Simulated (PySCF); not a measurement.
**doublet CH5B+ at 6 levels**

We compute a comparison of 6 runs (U-wB97X-V/STO-3G, UPBE/STO-3G, USVWN5/STO-3G, UMP2/STO-3G, NEVPT2(3,3)/STO-3G, ROCCSD(T)/STO-3G) of doublet CH5B+. 

The results are computed with PySCF 2.14.0.

2 further runs of the same task are left out: 2 set aside as unsound or not needed.

## 1. The system as given

CH5B+ has 7 atoms, charge +1, and is taken as a doublet. As SMILES of the parent species, `[H]B([H])C`. The shape is that of a GFN2-xTB optimisation. That shape belongs to the parent species and isn't relaxed for this state.

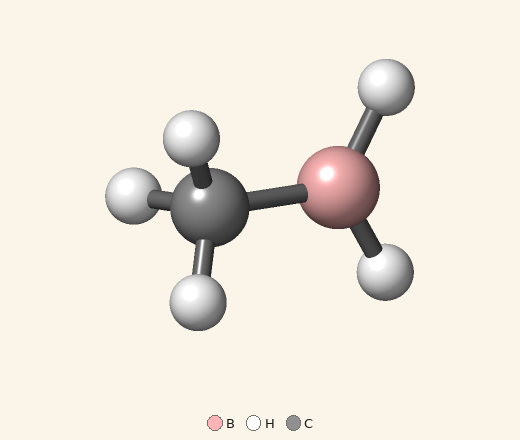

The structure, seen from a chosen angle (boron pink, hydrogen white, carbon grey).

## 2. The energy at U-wB97X-V/STO-3G (run 1)

mol.xyz

```xyz
7
CH5B
B      0.444840     0.781100     0.006260
H      1.614940     0.782320     0.008990
H     -0.129680     1.798100    -0.061390
C     -0.337160    -0.573970     0.039720
H     -0.405600    -0.929380    -0.991140
H     -1.358290    -0.496260     0.405500
H      0.170950    -1.361910     0.592050
```

calc.py

```python
from pyscf import gto, dft

mol = gto.M(
    atom='mol.xyz',
    spin=1,
    max_memory=1860,
    verbose=3,
    charge=1,
    basis='sto-3g',
)

mf = dft.UKS(mol)
mf.xc = 'wb97x-v'
mf.conv_tol = 1e-10
mf.grids.level = 5
mf.nlcgrids.level = 1
mf.kernel()
if not mf.converged:
    mf = mf.newton().run(mf.mo_coeff, mf.mo_occ)

energy = mf.e_tot
print('E(%s) = %.9f' % ('WB97X-V', energy))
```

Run with:

```console
OMP_NUM_THREADS=1 python calc.py
```

The program printed:

```text
WARN: HOMO -0.313105017251492 >= LUMO -0.313105017251491

converged SCF energy = -64.7108241610756  <S^2> = 0.75187195  2S+1 = 2.0018711
E(WB97X-V) = -64.710824161
```

Wall time 50 s (1 thread of Arm Neoverse V2, shared host); peak memory 0.2 GiB.

## 3. A single-point energy at UPBE/STO-3G (run 2)

input.py

```python
from pyscf import gto, dft

system = gto.Mole()
system.atom = '''
B        0.444840       0.781100       0.006260
H        1.614940       0.782320       0.008990
H       -0.129680       1.798100      -0.061390
C       -0.337160      -0.573970       0.039720
H       -0.405600      -0.929380      -0.991140
H       -1.358290      -0.496260       0.405500
H        0.170950      -1.361910       0.592050
'''
system.charge = 1
system.verbose = 4
system.max_memory = 1860
system.basis = 'sto-3g'
system.spin = 1
system.build()

ks = dft.UKS(system, xc='pbe')
ks.grids.level = 5
ks.conv_tol = 1e-10
ks.kernel()
if not ks.converged:
    ks = ks.newton().run(ks.mo_coeff, ks.mo_occ)

e_final = ks.e_tot
print('E = %.10f Eh' % e_final)
```

Run with:

```console
OMP_NUM_THREADS=1 python input.py
```

The program printed:

```text
PySCF version 2.14.0

[... 108 lines left out ...]
converged SCF energy = -64.6349576687531  <S^2> = 0.75154064  2S+1 = 2.0015401
E = -64.6349576688 Eh
```

Run time: 4.2 s. Hardware: 1 thread of Arm Neoverse V2, shared host; peak memory 0.19 GiB.

Runs 3 to 5 aren't shown in full; the table further down has their settings and results.

## 4. A single-point energy at ROCCSD(T)/STO-3G (run 6)

input.xyz

```xyz
7
CH5B
B      0.444840     0.781100     0.006260
H      1.614940     0.782320     0.008990
H     -0.129680     1.798100    -0.061390
C     -0.337160    -0.573970     0.039720
H     -0.405600    -0.929380    -0.991140
H     -1.358290    -0.496260     0.405500
H      0.170950    -1.361910     0.592050
```

job.py

```python
from pyscf import gto, cc

mol = gto.M(
    atom='input.xyz',
    charge=1,
    basis='sto-3g',
    spin=1,
    max_memory=1860,
    verbose=4,
)

mf = mol.ROHF()
mf.conv_tol = 1e-10
mf.kernel()
if not mf.converged:
    mf = mf.newton().run(mf.mo_coeff, mf.mo_occ)

mycc = cc.CCSD(mf, frozen=2)
mycc.kernel()
e_t = mycc.ccsd_t()
e_final = mycc.e_tot + e_t
print('E = %.10f Eh' % e_final)
```

Run with:

```console
OMP_NUM_THREADS=1 python job.py
```

The program printed:

```text
PySCF version 2.14.0

[... 65 lines left out ...]
converged SCF energy = -64.267914433406
[... 1 line left out ...]
WARN: RCCSD method does not support ROHF method. ROHF object is converted to UHF object and UCCSD method is called.
[... 12 lines left out ...]
Init t2, MP2 energy = -0.0788675517594389
[... 29 lines left out ...]
UCCSD converged
[... 2 lines left out ...]
E = -64.3804336703 Eh
```

It took 0.86 s on 1 thread of Arm Neoverse V2, shared host; peak memory 0.12 GiB.

## 5. Overview of the runs

```
run               level  nlc grid  integration grid  energy (Eh)  HOMO energy (eV)  LUMO energy (eV)   ⟨S²⟩  wall time
  1    U-wB97X-V/STO-3G         1                 5   -64.710824            -19.29            -12.55  0.752       50 s
  2         UPBE/STO-3G         –                 5   -64.634958            -15.48            -15.20  0.752      4.2 s
  3       USVWN5/STO-3G         –                 5   -64.044168            -15.28            -15.04  0.751      2.5 s
  4         UMP2/STO-3G         –                 –   -64.348186            -20.16             -9.78  0.755     0.64 s
  5  NEVPT2(3,3)/STO-3G         –                 –   -64.353753                 –                 –      –     0.98 s
  6    ROCCSD(T)/STO-3G         –                 –   -64.380434                 –                 –  0.750     0.86 s
```

## 6. What came out

```
                                          quantity         value
                               run 6: total energy  -64.38043 Eh
run 6: correlation energy (2 core orbitals frozen)    -112.5 mEh
                             run 6: (T) correction     -1.04 mEh
          run 6: ⟨S²⟩ of the reference determinant         0.750
                              run 6: T1 diagnostic         0.019
```

**Reading.** Totals of different functionals can't be ranked against each other. In runs 1, 2, 3, 4, 5, 6 the basis is minimal, so the values are rough. All runs together took 59 s, the longest 50 s.
